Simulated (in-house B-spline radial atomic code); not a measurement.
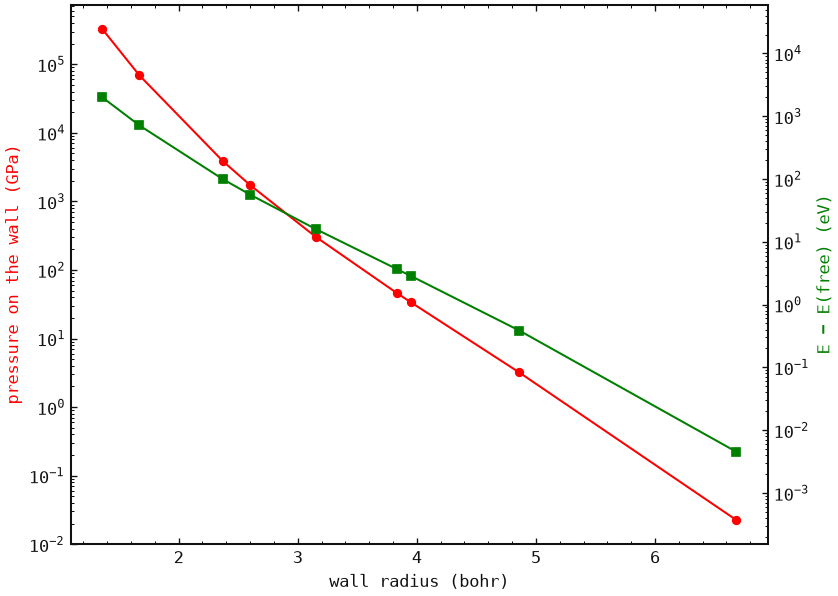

System: the Bi³⁺ ion, configuration [Xe] 4f14 5d10 6s2. It is put inside a hard spherical wall of varying radius. Level of theory: non-relativistic PBE0, spin-polarised, spherical fractional occupations, point nucleus, hard spherical wall, basis-set limit. Computed with an in-house B-spline radial code. The plot shows the pressure on the wall (left axis) and the energy above the free species (right axis).

Q: Read the pressure and the energy cost of confinement.

A: The pressure grows from 0.023 GPa at 6.68 bohr through 300 GPa at 3.15 bohr to 320000 GPa at 1.36 bohr, and the energy above the free species from 0.00455 eV through 16.0 eV to 1989 eV. The pressure is −dE/dV with V = 4πR³/3.

Run times: 11 timed runs behind this took 0.15 to 0.26 s of wall time each (median 0.18 s), on one thread (processor not recorded).
